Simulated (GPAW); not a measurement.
## Run report: CuH2ClO, calculation of the molecule and its ions (part 1 of 2)

The run: calculation of the molecule and its ions of CuH2ClO. Method and program: PBE/dzp, scalar-relativistic datasets (GPAW 26.7.0).

The geometry comes from this level: PBE0-D4/def2-TZVP.

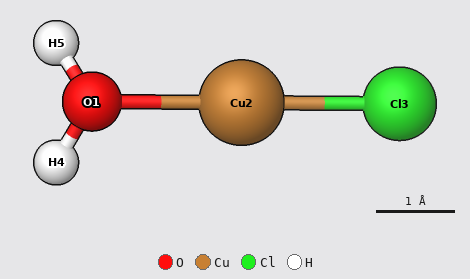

Fig. 1: The structure (ball-and-stick view, seen on its broad side; atoms are numbered from 1 in the order of the input). Sticks mark near contacts.

**The input (ipea.py)**
```python
from ase.io import read
from gpaw import GPAW

mol = read("run.xyz")
mol.center(vacuum=4.5)

energies = {}
for name, charge, unpaired in [("neutral", 0, 0), ("oxidised", 1, 1)]:
    mol.set_initial_magnetic_moments([unpaired / len(mol)] * len(mol))
    calculator = GPAW(mode="lcao",
                      basis="dzp",
                      h=0.22,
                      xc="PBE",
                      charge=charge,
                      occupations={"name": "fermi-dirac", "width": 0.01, "fixmagmom": unpaired > 0},
                      maxiter=100,
                      symmetry="off",
                      txt="-")
    mol.calc = calculator
    energies[name] = mol.get_potential_energy()
    print(f'{name:10} {energies[name]:12.5f} eV')

ip = energies["oxidised"] - energies["neutral"]
print(f"Vertical IP = {ip:.3f} eV")
```

**File run.xyz**
```
5

O     -0.651300     0.716900    -0.357000
Cu     0.713600    -0.423800     0.458100
Cl     2.150600    -1.649200     1.309900
H     -1.560200     0.489100    -0.137400
H     -0.602700     0.793300    -1.315100
```

Hardware: 1 thread of Arm Neoverse V1, 24 GiB of memory available, shared host.

Launch command:
```bash
python ipea.py > ipea.log
```

**The program's output**
```
__  _  _
 | _ |_)|_||  |
 |__||  | ||/\| - 26.7.0

units:  Angstrom and eV
cores:  1
OpenMP: False

Versions:
  Python: 3.12.14
  ASE:    3.29.0
  Numpy:  2.5.5
  Scipy:  1.18.1
  Libxc:  7.0.0

        _gpaw.cpython-312-aarch64-linux-gnu.so

Input parameters:
  mode=LCAO(),
  basis={'default': 'dzp'},
  charge=0.0,
  h=0.22,
  maxiter=100,
  occupations=Occupations(name='fermi-dirac', width=0.01, fixmagmom=False),
  symmetry=Symmetry(point_group=False, time_reversal=False),
  xc=XC(name='PBE')
        .------------------------------.
       /|                              |
      / |                              |
     /  |                              |
    /   |                              |
   /    |                              |
  /     |                              |
 *      |                              |
 |      |                              |
 |      |                              |
 |      |       H O  Cu Cl             |
 |      |          H                   |
 |      |                              |
 |      |                              |
 |      .------------------------------.
 |     /                              /
 |    /                              /
 |   /                              /
 |  /                              /
 | /                              /
 |/                              /
 *------------------------------*

Atoms  # Å, Bohr magnetons
|   | symbol |        x |        y |        z |    initial magnetic moments |
|---|--------|----------|----------|----------|-----------------------------|
| 0 |      O | 5.408900 | 6.866100 | 5.458100 | ( 0.0000,  0.0000,  0.0000) |
| 1 |     Cu | 6.773800 | 5.725400 | 6.273200 | ( 0.0000,  0.0000,  0.0000) |
| 2 |     Cl | 8.210800 | 4.500000 | 7.125000 | ( 0.0000,  0.0000,  0.0000) |
| 3 |      H | 4.500000 | 6.638300 | 5.677700 | ( 0.0000,  0.0000,  0.0000) |
| 4 |      H | 5.457500 | 6.942500 | 4.500000 | ( 0.0000,  0.0000,  0.0000) |

Unit cell  # Å
| periodic |         x |         y |         z |   lengths |    angles |
|----------|-----------|-----------|-----------|-----------|-----------|
|       no | 12.710800 |  0.000000 |  0.000000 | 12.710800 | 90.000000 |
|       no |  0.000000 | 11.442500 |  0.000000 | 11.442500 | 90.000000 |
|       no |  0.000000 |  0.000000 | 11.625000 | 11.625000 | 90.000000 |

Number of symmetries: 1
Symmetry operations  # r_c * U_cc + t_c -> r_c
|   | kind |            matrix            |
|---|------|------------------------------|
| 0 |  E   |  1, 0, 0,  0, 1, 0,  0, 0, 1 |

BZ-sampling:
  Number of BZ points: 1
  Number of IBZ points: 1

  Monkhorst-Pack size: [1, 1, 1]
  Monkhorst-Pack shift: [0, 0, 0]

K-points  # in reciprocal-cell coordinates
|   |                                coordinates |     weight |
|---|--------------------------------------------|------------|
| 0 | (  0.00000000,   0.00000000,   0.00000000) | 1.00000000 |

basis functions: 51
Spin-components: 1 (collinear spins)
Bands:           19
Projectors:      22
Spin-degeneracy: 2
Datatype:        <class 'float'>

  Storage: CPU
  Wave functions: 7_752 bytes (7_752 per core)

Parallelization:
  kpt:    1
  domain: 1
  band:   1

Density:
  Valence electrons: 26.0
  Components: 1
  Grid points: [56 52 52]
  Charge: 0.0  # |e|

Potential:
  Grid points: [56 52 52]

species:
  O:
    name:    Oxygen
    Z:       8.0
    valence: 6
    core:    2
    charge:  0.0  # [|e|]
    file:    O.PBE.gz
    compensation charges:
      type: gauss
      rc: 0.21  # [Å]
      lmax: 2
    cutoffs:
      filter: 1.17  # [Å]
      core: 0.83  # [Å]
    projectors
    | kind |    occ | energy [eV] | rcut [Å] |
    |------|--------|-------------|----------|
    |   2s |  2.000 |     -23.961 |    0.688 |
    |   2p |  4.000 |      -9.029 |    0.598 |
    |    s |        |       3.251 |    0.688 |
    |    p |        |      18.182 |    0.598 |
    |    d |        |       0.000 |    0.619 |

    LCAO basis set for O:
      Name: dzp
      File: O.dzp.basis.gz
      Number of radial functions: 5
      Number of spherical harmonics: 13
        l=0, rc=4.3438 Bohr: 2s-sz confined orbital
        l=1, rc=5.3906 Bohr: 2p-sz confined orbital
        l=0, rc=2.2969 Bohr: 2s-dz split-valence wave
        l=1, rc=2.8906 Bohr: 2p-dz split-valence wave
        l=2, rc=5.3906 Bohr: d-type Gaussian polarization
      Number of RI-basis functions 0

  Cu:
    name:    Copper
    Z:       29.0
    valence: 11
    core:    18
    charge:  0.0  # [|e|]
    file:    Cu.PBE.gz
    compensation charges:
      type: gauss
      rc: 0.33  # [Å]
      lmax: 2
    cutoffs:
      filter: 2.06  # [Å]
      core: 2.43  # [Å]
    projectors
    | kind |    occ | energy [eV] | rcut [Å] |
    |------|--------|-------------|----------|
    |   4s |  1.000 |      -4.609 |    1.164 |
    |   4p |  0.000 |      -0.698 |    1.164 |
    |   3d | 10.000 |      -5.039 |    1.058 |
    |    s |        |      22.603 |    1.164 |
    |    p |        |      26.513 |    1.164 |
    |    d |        |      22.172 |    1.058 |

    LCAO basis set for Cu:
      Name: dzp
      File: Cu.dzp.basis.gz
      Number of radial functions: 5
      Number of spherical harmonics: 15
        l=0, rc=8.9688 Bohr: 4s-sz confined orbital
        l=2, rc=5.1719 Bohr: 3d-sz confined orbital
        l=0, rc=5.3281 Bohr: 4s-dz split-valence wave
        l=2, rc=3.1406 Bohr: 3d-dz split-valence wave
        l=1, rc=8.9688 Bohr: p-type Gaussian polarization
      Number of RI-basis functions 0

  Cl:
    name:    Chlorine
    Z:       17.0
    valence: 7
    core:    10
    charge:  0.0  # [|e|]
    file:    Cl.PBE.gz
    compensation charges:
      type: gauss
      rc: 0.25  # [Å]
      lmax: 2
    cutoffs:
      filter: 1.40  # [Å]
      core: 1.49  # [Å]
    projectors
    | kind |    occ | energy [eV] | rcut [Å] |
    |------|--------|-------------|----------|
    |   3s |  2.000 |     -20.689 |    0.794 |
    |   3p |  5.000 |      -8.594 |    0.794 |
    |    s |        |       6.523 |    0.794 |
    |    p |        |      18.617 |    0.794 |
    |    d |        |       0.000 |    0.794 |

    LCAO basis set for Cl:
      Name: dzp
      File: Cl.dzp.basis.gz
      Number of radial functions: 5
      Number of spherical harmonics: 13
        l=0, rc=5.1719 Bohr: 3s-sz confined orbital
        l=1, rc=6.2656 Bohr: 3p-sz confined orbital
        l=0, rc=2.8281 Bohr: 3s-dz split-valence wave
        l=1, rc=3.5156 Bohr: 3p-dz split-valence wave
        l=2, rc=6.2656 Bohr: d-type Gaussian polarization
      Number of RI-basis functions 0

  H:
    name:    Hydrogen
    Z:       1.0
    valence: 1
    core:    0
    charge:  0.0  # [|e|]
    file:    H.PBE.gz
    compensation charges:
      type: gauss
      rc: 0.15  # [Å]
      lmax: 2
    cutoffs:
      filter: 0.85  # [Å]
      core: 0.53  # [Å]
    projectors
    | kind |    occ | energy [eV] | rcut [Å] |
    |------|--------|-------------|----------|
    |   1s |  1.000 |      -6.494 |    0.476 |
    |    s |        |      20.717 |    0.476 |
    |    p |        |       0.000 |    0.476 |

    LCAO basis set for H:
      Name: dzp
      File: H.dzp.basis.gz
      Number of radial functions: 3
      Number of spherical harmonics: 5
        l=0, rc=6.4219 Bohr: 1s-sz confined orbital
        l=0, rc=3.6094 Bohr: 1s-dz split-valence wave
        l=1, rc=6.4219 Bohr: p-type Gaussian polarization
      Number of RI-basis functions 0

Reference energy: -59642.233862  # eV

eigensolver:
  <gpaw.new.lcao.eigensolver.LCAOEigensolver object at 0xe2872b893410>
density mixing:
  MSR1-Mixer
  Pratt-step length: 0.05
  Maximum mixing coefficient: 0.75
  Old densities: 10
  SVD Regularization: 0.005
  Good broyden scale: 1.0
  Trust region scale: 1.0
  Backstep threshold: 4.0
  History deletion threshold: 6.0
  Fourier metric: weight=20.0, sigma=0.015

occupation numbers:
  Fermi-Dirac:
    width: 0.0100  # eV

FastPoissonSolver using
    Stencil: 6*3+1=19 point O(h^6) finite-difference Laplacian
    FFT axes: []
    FST axes: [np.int64(1), np.int64(2), np.int64(0)]

xc functional:
  name: PBE with 2 nearest neighbor stencil
interpolation: tri-quintic # 5. degree polynomial

        .------------------------------.
       /|                              |
      / |                              |
     /  |                              |
    /   |                              |
   /    |                              |
  /     |                              |
 *      |                              |
 |      |                              |
 |      |                              |
 |      |       H O  Cu Cl             |
 |      |          H                   |
 |      |                              |
 |      |                              |
 |      .------------------------------.
 |     /                              /
 |    /                              /
 |   /                              /
 |  /                              /
 | /                              /
 |/                              /
 *------------------------------*

Atoms  # Å, Bohr magnetons
|   | symbol |        x |        y |        z |    initial magnetic moments |
|---|--------|----------|----------|----------|-----------------------------|
| 0 |      O | 5.408900 | 6.866100 | 5.458100 | ( 0.0000,  0.0000,  0.0000) |
| 1 |     Cu | 6.773800 | 5.725400 | 6.273200 | ( 0.0000,  0.0000,  0.0000) |
| 2 |     Cl | 8.210800 | 4.500000 | 7.125000 | ( 0.0000,  0.0000,  0.0000) |
| 3 |      H | 4.500000 | 6.638300 | 5.677700 | ( 0.0000,  0.0000,  0.0000) |
| 4 |      H | 5.457500 | 6.942500 | 4.500000 | ( 0.0000,  0.0000,  0.0000) |

Unit cell  # Å
| periodic |         x |         y |         z |   lengths |    angles |
|----------|-----------|-----------|-----------|-----------|-----------|
|       no | 12.710800 |  0.000000 |  0.000000 | 12.710800 | 90.000000 |
|       no |  0.000000 | 11.442500 |  0.000000 | 11.442500 | 90.000000 |
|       no |  0.000000 |  0.000000 | 11.625000 | 11.625000 | 90.000000 |

Number of symmetries: 1
Symmetry operations  # r_c * U_cc + t_c -> r_c
|   | kind |            matrix            |
|---|------|------------------------------|
| 0 |  E   |  1, 0, 0,  0, 1, 0,  0, 0, 1 |

BZ-sampling:
  Number of BZ points: 1
  Number of IBZ points: 1

  Monkhorst-Pack size: [1, 1, 1]
  Monkhorst-Pack shift: [0, 0, 0]

K-points  # in reciprocal-cell coordinates
|   |                                coordinates |     weight |
|---|--------------------------------------------|------------|
| 0 | (  0.00000000,   0.00000000,   0.00000000) | 1.00000000 |

basis functions: 51
Spin-components: 1 (collinear spins)
Bands:           19
Projectors:      22
Spin-degeneracy: 2
Datatype:        <class 'float'>

  Storage: CPU
  Wave functions: 7_752 bytes (7_752 per core)

Parallelization:
  kpt:    1
  domain: 1
  band:   1

Density:
  Valence electrons: 26.0
  Components: 1
  Grid points: [56 52 52]
  Charge: 0.0  # |e|

Potential:
  Grid points: [56 52 52]

species:
  O:
    name:    Oxygen
    Z:       8.0
    valence: 6
    core:    2
    charge:  0.0  # [|e|]
    file:    O.PBE.gz
    compensation charges:
      type: gauss
      rc: 0.21  # [Å]
      lmax: 2
    cutoffs:
      filter: 1.17  # [Å]
      core: 0.83  # [Å]
    projectors
    | kind |    occ | energy [eV] | rcut [Å] |
    |------|--------|-------------|----------|
    |   2s |  2.000 |     -23.961 |    0.688 |
    |   2p |  4.000 |      -9.029 |    0.598 |
    |    s |        |       3.251 |    0.688 |
    |    p |        |      18.182 |    0.598 |
    |    d |        |       0.000 |    0.619 |

    LCAO basis set for O:
      Name: dzp
      File: O.dzp.basis.gz
      Number of radial functions: 5
      Number of spherical harmonics: 13
        l=0, rc=4.3438 Bohr: 2s-sz confined orbital
        l=1, rc=5.3906 Bohr: 2p-sz confined orbital
        l=0, rc=2.2969 Bohr: 2s-dz split-valence wave
        l=1, rc=2.8906 Bohr: 2p-dz split-valence wave
        l=2, rc=5.3906 Bohr: d-type Gaussian polarization
      Number of RI-basis functions 0

  Cu:
    name:    Copper
    Z:       29.0
    valence: 11
    core:    18
    charge:  0.0  # [|e|]
    file:    Cu.PBE.gz
    compensation charges:
      type: gauss
      rc: 0.33  # [Å]
      lmax: 2
    cutoffs:
      filter: 2.06  # [Å]
      core: 2.43  # [Å]
    projectors
    | kind |    occ | energy [eV] | rcut [Å] |
    |------|--------|-------------|----------|
    |   4s |  1.000 |      -4.609 |    1.164 |
    |   4p |  0.000 |      -0.698 |    1.164 |
    |   3d | 10.000 |      -5.039 |    1.058 |
    |    s |        |      22.603 |    1.164 |
    |    p |        |      26.513 |    1.164 |
    |    d |        |      22.172 |    1.058 |

    LCAO basis set for Cu:
      Name: dzp
      File: Cu.dzp.basis.gz
      Number of radial functions: 5
      Number of spherical harmonics: 15
        l=0, rc=8.9688 Bohr: 4s-sz confined orbital
        l=2, rc=5.1719 Bohr: 3d-sz confined orbital
        l=0, rc=5.3281 Bohr: 4s-dz split-valence wave
        l=2, rc=3.1406 Bohr: 3d-dz split-valence wave
        l=1, rc=8.9688 Bohr: p-type Gaussian polarization
      Number of RI-basis functions 0

  Cl:
    name:    Chlorine
    Z:       17.0
    valence: 7
    core:    10
    charge:  0.0  # [|e|]
    file:    Cl.PBE.gz
    compensation charges:
      type: gauss
      rc: 0.25  # [Å]
      lmax: 2
    cutoffs:
      filter: 1.40  # [Å]
      core: 1.49  # [Å]
    projectors
    | kind |    occ | energy [eV] | rcut [Å] |
    |------|--------|-------------|----------|
    |   3s |  2.000 |     -20.689 |    0.794 |
    |   3p |  5.000 |      -8.594 |    0.794 |
    |    s |        |       6.523 |    0.794 |
    |    p |        |      18.617 |    0.794 |
    |    d |        |       0.000 |    0.794 |

    LCAO basis set for Cl:
      Name: dzp
      File: Cl.dzp.basis.gz
      Number of radial functions: 5
      Number of spherical harmonics: 13
        l=0, rc=5.1719 Bohr: 3s-sz confined orbital
        l=1, rc=6.2656 Bohr: 3p-sz confined orbital
        l=0, rc=2.8281 Bohr: 3s-dz split-valence wave
        l=1, rc=3.5156 Bohr: 3p-dz split-valence wave
        l=2, rc=6.2656 Bohr: d-type Gaussian polarization
      Number of RI-basis functions 0

  H:
    name:    Hydrogen
    Z:       1.0
    valence: 1
    core:    0
    charge:  0.0  # [|e|]
    file:    H.PBE.gz
    compensation charges:
      type: gauss
      rc: 0.15  # [Å]
      lmax: 2
    cutoffs:
      filter: 0.85  # [Å]
      core: 0.53  # [Å]
    projectors
    | kind |    occ | energy [eV] | rcut [Å] |
    |------|--------|-------------|----------|
    |   1s |  1.000 |      -6.494 |    0.476 |
    |    s |        |      20.717 |    0.476 |
    |    p |        |       0.000 |    0.476 |

    LCAO basis set for H:
      Name: dzp
      File: H.dzp.basis.gz
      Number of radial functions: 3
      Number of spherical harmonics: 5
        l=0, rc=6.4219 Bohr: 1s-sz confined orbital
        l=0, rc=3.6094 Bohr: 1s-dz split-valence wave
        l=1, rc=6.4219 Bohr: p-type Gaussian polarization
      Number of RI-basis functions 0

Reference energy: -59642.233862  # eV

eigensolver:
  <gpaw.new.lcao.eigensolver.LCAOEigensolver object at 0xe287295b1400>
density mixing:
  MSR1-Mixer
  Pratt-step length: 0.05
  Maximum mixing coefficient: 0.75
  Old densities: 10
  SVD Regularization: 0.005
  Good broyden scale: 1.0
  Trust region scale: 1.0
  Backstep threshold: 4.0
  History deletion threshold: 6.0
  Fourier metric: weight=20.0, sigma=0.015

occupation numbers:
  Fermi-Dirac:
    width: 0.0100  # eV

FastPoissonSolver using
    Stencil: 6*3+1=19 point O(h^6) finite-difference Laplacian
    FFT axes: []
    FST axes: [np.int64(1), np.int64(2), np.int64(0)]

xc functional:
  name: PBE with 2 nearest neighbor stencil
interpolation: tri-quintic # 5. degree polynomial

Initialization done in: 3.064 s

convergence criteria:
- Maximum [total energy] change in last 3 cyles: 0.0005 eV / valence electron
- Maximum integral of absolute [dens]ity change: 0.0001 electrons / valence electron
- Maximum integral of absolute [eigenst]ate change: 4e-08 eV^2 / valence electron
maximum number of iterations: 100

SCF iterations
|iter     |     time |      energy | eigst |  dens |
|---------|----------|-------------|-------|-------|
|iter:   1| 00:00:03 |  -18.482099 |      c|       |
|iter:   2| 00:00:04 |  -18.199541 |      c| -1.03 |
|iter:   3| 00:00:04 |  -17.353946 |      c| -1.08 |
|iter:   4| 00:00:05 |  -17.226317 |      c| -1.38 |
|iter:   5| 00:00:05 |  -17.214923 |      c| -1.79 |
|iter:   6| 00:00:05 |  -17.214215c|      c| -2.42 |
|iter:   7| 00:00:06 |  -17.214075c|      c| -3.02 |
|iter:   8| 00:00:06 |  -17.214066c|      c| -3.42 |
|iter:   9| 00:00:07 |  -17.214065c|      c| -4.17c|

Converged in 9 steps
SCF loop duration: 3.190 s (0.354 s/step)
Energy contributions relative to reference atoms: (reference = -59642.233862)
```

The GPAW run behind this (5 atoms in its input) took 19 s of wall time on one thread of Arm Neoverse V1. The machine was shared, so the time is rough.
